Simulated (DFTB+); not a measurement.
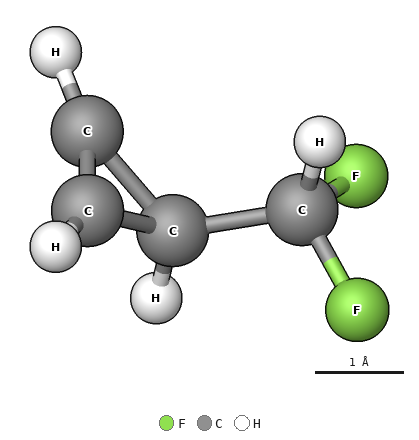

The structure as given in the input (ball-and-stick view, seen at a tilt).

## C4H4F2: geometry relaxation

- system: C4H4F2
- method: GFN2-xTB, R-SCC, dispersion built in (DFTB+ 25.1)

The geometry comes from this level: GFN2-xTB.

## Input file (dftb_in.hsd)
```
Geometry = GenFormat {
  <<< "mol.gen"
}
Driver = GeometryOptimisation {
  Optimiser = Rational {}
  MaxSteps = 100
  Convergence = {
    GradElem = 0.001
  }
  AppendGeometries = Yes
}
Hamiltonian = xTB {
  Method = "GFN2-xTB"
}
Analysis = {
  PrintForces = Yes
}
Options = {
  WriteResultsTag = Yes
}
ParserOptions = {
  ParserVersion = 14
}
```

## File mol.gen
```
10 C
F C H
   1  1     -0.369180     -2.037730      0.863750
   2  2      0.456520     -1.070650      0.381980
   3  1      1.376970     -1.723900     -0.377160
   4  2     -0.306040     -0.060010     -0.435580
   5  2     -0.843450      1.176310      0.226420
   6  2      0.197310      1.352570     -0.527210
   7  3      0.985800     -0.624770      1.239140
   8  3     -0.831770     -0.513480     -1.270550
   9  3     -1.610470      1.536470      0.864380
  10  3      0.944320      1.965190     -0.965160
```

Run as:
```bash
dftb+ > dftb.out
```

## The program's output
```
|  DFTB+ development version (commit: a23bfb2)

Reading input file 'dftb_in.hsd'
Parser version: 14

--------------------------------------------------------------------------------

Processed input in HSD format written to 'dftb_pin.hsd'

Starting initialization...
--------------------------------------------------------------------------------
OpenMP threads:              1
Chosen random seed:          1409868248
Current stacksize:           unlimited
Mode:                        Geometry optimisation relaxation
Self consistent charges:     Yes
SCC-tolerance:                 0.100000E-04
Max. scc iterations:                    100
Shell resolved Hubbard:      Yes
Spin polarisation:           No
Nr. of up electrons:            17.000000
Nr. of down electrons:          17.000000
Periodic boundaries:         No
Electronic solver:           Relatively robust
Mixer:                       Broyden mixer
Mixing parameter:                  0.200000
Nr. of chrg. vec. in memory:            100
Max. SCC-cycles:                        100
Max. nr. of geometry steps:             100
tblite library version:      0.3.0
-> parametrization:          GFN2-xTB
-> repulsion:                Yes
-> dispersion:               Yes
-> halogen bonding:          No
-> electrostatics:           Yes
   -> isotropic:             Yes
   -> anisotropic:           Yes
   -> third-order:           Yes
Electronic temperature:              0.950045E-03 H      0.258520E-01 eV
Initial charges:             Set automatically (system chrg:   0.000E+00)
Included shells:             F:  s, p
                             C:  s, p
                             H:  s
Extra options:
                             Mulliken analysis
                             Force calculation
Force type                   original

--------------------------------------------------------------------------------

***  Geometry step: 0

 iSCC Total electronic   Diff electronic      SCC error
    1   -0.20070589E+02    0.00000000E+00    0.81983825E+00
    2   -0.20142168E+02   -0.20070589E+02    0.45724216E+00
    3   -0.20155600E+02   -0.71578764E-01    0.21346832E+00
    4   -0.20162397E+02   -0.13431708E-01    0.13744850E+00
    5   -0.20161409E+02   -0.67977076E-02    0.92413323E-01
    6   -0.20165225E+02    0.98841952E-03    0.77816299E-02
    7   -0.20165408E+02   -0.38155875E-02    0.34300669E-02
    8   -0.20165405E+02   -0.18352063E-03    0.13221510E-02
    9   -0.20165458E+02    0.31851744E-05    0.37421969E-03
   10   -0.20165473E+02   -0.53037916E-04    0.95919952E-04
   11   -0.20165472E+02   -0.14700471E-04    0.61174578E-04
   12   -0.20165472E+02    0.40980243E-06    0.19722142E-04
   13   -0.20165472E+02    0.41914605E-06    0.11456783E-04
   14   -0.20165472E+02   -0.47089845E-07    0.37520743E-06

Total Energy:                      -19.9693193146 H         -543.3928 eV
Extrapolated to 0K:                -19.9693193146 H         -543.3928 eV
Total Mermin free energy:          -19.9693193146 H         -543.3928 eV
Force related energy:              -19.9693193146 H         -543.3928 eV

total energy  -1.9969319E+01 H       energy change -1.9969319E+01 H
gradient norm  8.8951762E-04 H/a0    max. gradient  5.1306483E-04 H/a0
step length    0.0000000E+00 a0      max. step      0.0000000E+00 a0

Geometry converged

--------------------------------------------------------------------------------
--------------------------------------------------------------------------------
SCC                                    +       0.01 ( 73.4%)       0.02 ( 85.7%)
--------------------------------------------------------------------------------
Missing                                +       0.00 ( 26.6%)       0.00 ( 14.3%)
Total                                  =       0.01 (100.0%)       0.02 (100.0%)
--------------------------------------------------------------------------------
```

## File detailed.out
```
Fermi distribution function

Geometry optimization step: 0

********************************************************************************
 iSCC Total electronic   Diff electronic      SCC error
   14   -0.20165472E+02   -0.47089845E-07    0.37520743E-06
********************************************************************************

 Total charge:     0.00000000

 Atomic gross charges (e)
 Atom           Charge
    1      -0.23117478
    2       0.29799092
    3      -0.23145196
    4      -0.03891536
    5      -0.02822401
    6      -0.02799652
    7       0.05046132
    8       0.05130298
    9       0.07895683
   10       0.07905057

Nr. of electrons (up):     34.00000000
Atom populations (up)
 Atom       Population
    1       7.23117478
    2       3.70200908
    3       7.23145196
    4       4.03891536
    5       4.02822401
    6       4.02799652
    7       0.94953868
    8       0.94869702
    9       0.92104317
   10       0.92094943

l-shell populations (up)
 Atom Sh.   l       Population
    1   1   0       1.78555347
    1   2   1       5.44562131
    2   1   0       1.03716842
    2   2   1       2.66484065
    3   1   0       1.78575903
    3   2   1       5.44569294
    4   1   0       1.01830689
    4   2   1       3.02060847
    5   1   0       1.07645957
    5   2   1       2.95176444
    6   1   0       1.07646858
    6   2   1       2.95152794
    7   1   0       0.94953868
    8   1   0       0.94869702
    9   1   0       0.92104317
   10   1   0       0.92094943

Orbital populations (up)
 Atom Sh.   l   m       Population  Label
    1   1   0   0       1.78555347  s
    1   2   1  -1       1.72844288  p_y
    1   2   1   0       1.91432907  p_z
    1   2   1   1       1.80284935  p_x
    2   1   0   0       1.03716842  s
    2   2   1  -1       0.88388298  p_y
    2   2   1   0       0.94400716  p_z
    2   2   1   1       0.83695051  p_x
    3   1   0   0       1.78575903  s
    3   2   1  -1       1.85537347  p_y
    3   2   1   0       1.83177295  p_z
    3   2   1   1       1.75854652  p_x
    4   1   0   0       1.01830689  s
    4   2   1  -1       0.83375279  p_y
    4   2   1   0       1.05783711  p_z
    4   2   1   1       1.12901856  p_x
    5   1   0   0       1.07645957  s
    5   2   1  -1       1.03266421  p_y
    5   2   1   0       0.95162999  p_z
    5   2   1   1       0.96747024  p_x
    6   1   0   0       1.07646858  s
    6   2   1  -1       0.98266370  p_y
    6   2   1   0       0.99794582  p_z
    6   2   1   1       0.97091842  p_x
    7   1   0   0       0.94953868  s
    8   1   0   0       0.94869702  s
    9   1   0   0       0.92104317  s
   10   1   0   0       0.92094943  s

Fermi level:                        -0.3354778416 H           -9.1288 eV
Band energy:                       -19.5814401393 H         -532.8381 eV
TS:                                  0.0000000000 H            0.0000 eV
Band free energy (E-TS):           -19.5814401393 H         -532.8381 eV
Extrapolated E(0K):                -19.5814401393 H         -532.8381 eV
Input / Output electrons (q):     34.0000000000     34.0000000000

Energy H0:                         -20.1905557787 H         -549.4130 eV
Energy SCC:                          0.0250839133 H            0.6826 eV
Total Electronic energy:           -20.1654718654 H         -548.7304 eV
Repulsive energy:                    0.2010210361 H            5.4701 eV
Total energy:                      -19.9693193146 H         -543.3928 eV
Extrapolated to 0:                 -19.9693193146 H         -543.3928 eV
Total Mermin free energy:          -19.9693193146 H         -543.3928 eV
Force related energy:              -19.9693193146 H         -543.3928 eV

Non-constrained calculation

SCC converged

Full geometry written in geo_end.{xyz|gen}

Total Forces
    1     -0.000002432928     -0.000021709616     -0.000038254419
    2      0.000008865593      0.000007215947     -0.000099625365
    3     -0.000098541773     -0.000000939555      0.000050607064
    4      0.000277800275      0.000047981009      0.000075108664
    5     -0.000108568423      0.000172367427     -0.000513064830
    6     -0.000087710053     -0.000192608101      0.000501946234
    7      0.000052792511     -0.000025294875      0.000033325594
    8      0.000003034433      0.000036112032      0.000009910951
    9      0.000039942618     -0.000010420315      0.000170456690
   10     -0.000085182252     -0.000012703954     -0.000190410583

Maximal derivative component:        0.513065E-03 au

Dipole moment:   -0.18442532    1.43624316    0.09799157 au
Dipole moment:   -0.46876243    3.65056627    0.24906974 Debye

Geometry converged
```

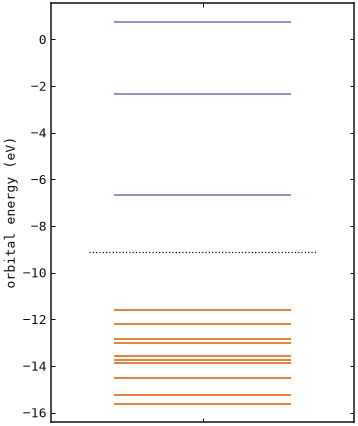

Orbital energies near the frontier; the dotted line parts filled from empty levels, and levels within 0.02 eV of each other stand side by side. Highest filled −11.59 eV, lowest empty −6.67 eV, 4.92 eV apart.

## Summary

| quantity | value |
| --- | --- |
| outcome | converged |
| Mermin free energy | −19.969319 hartree |
| basis functions | 28 |
| largest force | 0.028 eV/Å |
| HOMO | −11.59 eV |
| LUMO | −6.67 eV |
| dipole moment | 3.69 D |
| hardware | 1 thread of Intel Xeon (Sapphire Rapids), 192 GiB of memory available, shared host |
| peak memory | 0.07 GiB |

## Notes

Settings chosen away from the usual ones: optimiser.

Cost: the DFTB+ run behind this (10 atoms in its input) took 0.06 s of wall time on one thread of Intel Xeon Platinum 8488C (Sapphire Rapids). The machine was shared with other jobs.
